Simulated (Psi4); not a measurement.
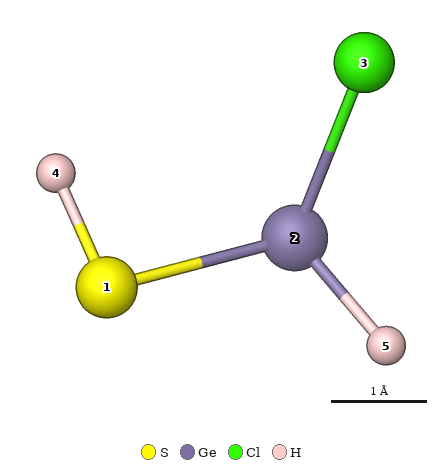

Fig. 1: The input geometry (ball-and-stick view, seen on its broad side; atoms are numbered from 1 in the order of the input). Sticks mark near contacts. Bond lengths as drawn: Cl–Ge 2.17 Å, Ge–H 1.55 Å, Ge–S 2.22 Å and H–S 1.34 Å.

**Single-point calculation, with input and output: GeH₂SCl**

System: GeH₂SCl, multiplicity 2.
Method: r2SCAN/aug-cc-pVDZ, UKS (Psi4 1.11).

The run did not end well. The geometry comes from this level: PBE0-D4/def2-TZVP.

The input (clgeh2s.py):
```python
import psi4

psi4.set_memory('1600 MB')
psi4.set_num_threads(1)
psi4.set_output_file('psi4.out', False)

m = psi4.geometry("""
0 2
S     -1.509900     0.445000     0.252900
Ge     0.454500    -0.577100     0.354000
Cl     1.716800     0.052900    -1.291100
H     -1.733000     0.086400    -1.022600
H      1.121500    -0.080700     1.665200
units angstrom
symmetry c1
""")

psi4.set_options(dict(basis='aug-cc-pVDZ', reference='uks', scf_type='df', diis=False, scf_initial_accelerator='none', maxiter=80))

energy_value = psi4.energy("r2scan")
print(f'total energy {energy_value:.8f} hartree = {energy_value * 27.211386:.5f} eV')
for k, v in sorted(psi4.core.scalar_variables().items()):
    print(f'{k:45s} {v:18.10f}')
```

Hardware: 1 thread of AMD EPYC (Zen 5), 16 GiB of memory available, shared host.

Launched with:
```bash
python clgeh2s.py
```

Output:
```
Psi4 1.11 release

   => Loading Basis Set <=

    Name: AUG-CC-PVDZ
    Role: ORBITAL
    Keyword: BASIS

         ---------------------------------------------------------
                                   SCF
                              UKS Reference
                        1 Threads,   1525 MiB Core
         ---------------------------------------------------------

  ==> Geometry <==

    Molecular point group: c1
    Full point group: C1

    Geometry (in Angstrom), charge = 0, multiplicity = 2:

       Center              X                  Y                   Z               Mass
    ------------   -----------------  -----------------  -----------------  -----------------
         S           -1.823040329945     0.631010367541     0.324617419150    31.972071174400
         GE           0.141359670055    -0.391089632459     0.425717419150    73.921177761000
         CL           1.403659670055     0.238910367541    -1.219382580850    34.968852682000
         H           -2.046140329945     0.272410367541    -0.950882580850     1.007825032230
         H            0.808359670055     0.105310367541     1.736917419150     1.007825032230

  Running in c1 symmetry.

  Rotational constants: A =      0.27272  B =      0.07618  C =      0.06073 [cm^-1]
  Rotational constants: A =   8175.88662  B =   2283.85174  C =   1820.60229 [MHz]
  Nuclear repulsion =  327.118855754565971

  Charge       = 0
  Multiplicity = 2
  Electrons    = 67
  Nalpha       = 34
  Nbeta        = 33

  ==> Algorithm <==

  SCF Algorithm Type is DF.
  DIIS disabled.
  MOM disabled.
  Fractional occupation disabled.
  Guess Type is SAD.
  Energy threshold   = 1.00e-06
  Density threshold  = 1.00e-06
  Integral threshold = 1.00e-12

  ==> Primary Basis <==

  Basis Set: AUG-CC-PVDZ
    Blend: AUG-CC-PVDZ
    Number of shells: 46
    Number of basis functions: 108
    Number of Cartesian functions: 115
    Spherical Harmonics?: true
    Max angular momentum: 2

  ==> DFT Potential <==

   => LibXC <=

    Version 7.1.2

   => Composite Functional: R2SCAN <=

    r2SCAN Meta-GGA XC Functional  (0.1021/acs.jpclett.0c02405)

    Deriv               =              1
    GGA                 =           TRUE
    Meta                =           TRUE

    Exchange Hybrid     =          FALSE
    MP2 Hybrid          =          FALSE

   => Exchange Functionals <=

    1.0000   XC_MGGA_X_R2SCAN

   => Correlation Functionals <=

    1.0000   XC_MGGA_C_R2SCAN

   => LibXC Density Thresholds  <==

    XC_MGGA_C_R2SCAN:  1.00E-15
    XC_MGGA_X_R2SCAN:  1.00E-11

   => Molecular Quadrature <=

    Radial Scheme          =       TREUTLER
    Pruning Scheme         =           NONE
    Nuclear Scheme         =       TREUTLER

    Blocking Scheme        =         OCTREE
    BS radius alpha        =              1
    Pruning alpha          =              1
    Radial Points          =             75
    Spherical Points       =            302
    Total Points           =         110527
    Total Blocks           =            918
    Max Points             =            256
    Max Functions          =            108
    Weights Tolerance      =       1.00E-15

   => Loading Basis Set <=

    Name: (AUG-CC-PVDZ AUX)
    Role: JKFIT
    Keyword: DF_BASIS_SCF

  ==> Integral Setup <==

  DFHelper Memory: AOs need 0.049 GiB; user supplied 0.320 GiB.
  SCF_SUBTYPE=INCORE selected. In-core MEM_DF algorithm will be used.
  Using in-core AOs.

  ==> MemDFJK: Density-Fitted J/K Matrices <==

    J tasked:                   Yes
    K tasked:                    No
    wK tasked:                   No
    Memory [MiB]:               328
    Algorithm:                 Core
    Schwarz Cutoff:           1E-12
    Mask sparsity (%):       0.0000
    Fitting Condition:        1E-10

   => Auxiliary Basis Set <=

  Basis Set: (AUG-CC-PVDZ AUX)
    Blend: AUG-CC-PVDZ-JKFIT
    Number of shells: 156
    Number of basis functions: 514
    Number of Cartesian functions: 609
    Spherical Harmonics?: true
    Max angular momentum: 3

  Cached 100.0% of DFT collocation blocks in 0.797 [GiB].

  Minimum eigenvalue in the overlap matrix is 9.0363145692E-04.
  Reciprocal condition number of the overlap matrix is 1.3011233833E-04.
    Using symmetric orthogonalization.

  ==> Pre-Iterations <==

  SCF Guess: Superposition of Atomic Densities via on-the-fly atomic UHF (no occupation information).

   -------------------------
    Irrep   Nso     Nmo
   -------------------------
     A        108     108
   -------------------------
    Total     108     108
   -------------------------

  ==> Iterations <==

                           Total Energy        Delta E     RMS |[F,P]|

   @DF-UKS iter SAD: -2933.11255397972491   -2.93311e+03   0.00000e+00
   @DF-UKS iter   1: -2935.71243634890516   -2.59988e+00   1.16525e-02
   @DF-UKS iter   2: -2934.71599161173162    9.96445e-01   1.83782e-02
   @DF-UKS iter   3: -2929.68299939834878    5.03299e+00   2.62814e-02
   @DF-UKS iter   4: -2835.66207610571973    9.40209e+01   6.94251e-02
   @DF-UKS iter   5: -2862.50997377553949   -2.68479e+01   4.26512e-02
   @DF-UKS iter   6: -2677.06942254959858    1.85441e+02   7.19534e-02
   @DF-UKS iter   7: -2762.42530291179764   -8.53559e+01   3.59089e-02
   @DF-UKS iter   8: -2621.43953422614504    1.40986e+02   8.09761e-02
   @DF-UKS iter   9: -2766.37479468623133   -1.44935e+02   3.80196e-02
[... 61 lines of further cycles ...]
   @DF-UKS iter  71: -2766.15442214043696   -1.44133e+02   3.82757e-02
   @DF-UKS iter  72: -2622.02102690188394    1.44133e+02   8.27653e-02
   @DF-UKS iter  73: -2766.15442214044288   -1.44133e+02   3.82757e-02
   @DF-UKS iter  74: -2622.02102690188894    1.44133e+02   8.27653e-02
   @DF-UKS iter  75: -2766.15442214043878   -1.44133e+02   3.82757e-02
   @DF-UKS iter  76: -2622.02102690188894    1.44133e+02   8.27653e-02
   @DF-UKS iter  77: -2766.15442214043969   -1.44133e+02   3.82757e-02
   @DF-UKS iter  78: -2622.02102690188985    1.44133e+02   8.27653e-02
   @DF-UKS iter  79: -2766.15442214043560   -1.44133e+02   3.82757e-02
   @DF-UKS iter  80: -2622.02102690189213    1.44133e+02   8.27653e-02

PsiException: Could not converge SCF iterations in 80 iterations.

  Failed to converge.
```

What the run reported:

```json
{"quantity": "outcome", "value": "not converged"}
{"quantity": "wall time", "value": "79 s"}
{"quantity": "peak memory", "value": "1.2 GiB"}
```

Diagnosis:

The run did not converge: “psi4.driver.p4util.exceptions.SCFConvergenceError: Could not converge SCF iterations in 80 iterations.” Its last values are not results.
